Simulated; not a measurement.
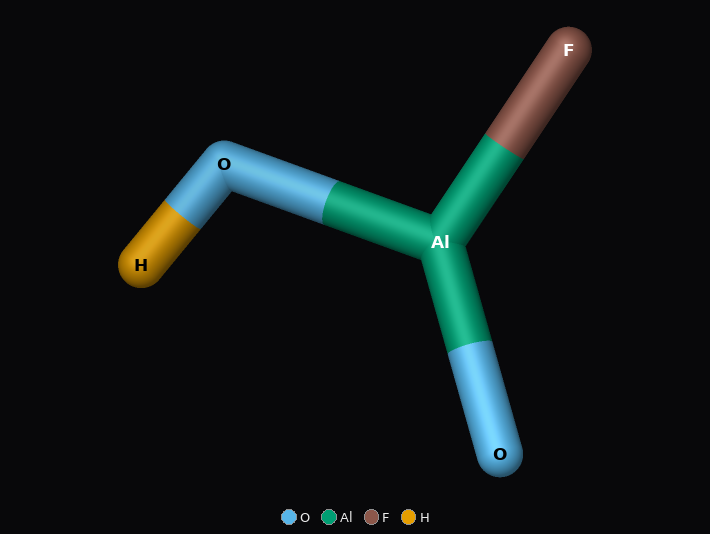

The species has charge −1 and is a spin singlet. The computed structure is the end point of a PBE0-D4/def2-TZVPD optimisation. No frequency run is at hand to confirm it as a minimum. Properties computed with RHF-CCSD(T), frozen core/def2-TZVPPD.

Computed properties:

The species is AlFHO2(-).
- T1 diagnostic: 0.018

Time and hardware: the CCSD(T)/def2-TZVPPD run behind this (5 atoms in its input) needed 30 s on 2 threads of Arm Neoverse V1. The host was shared, and the program was a development build.
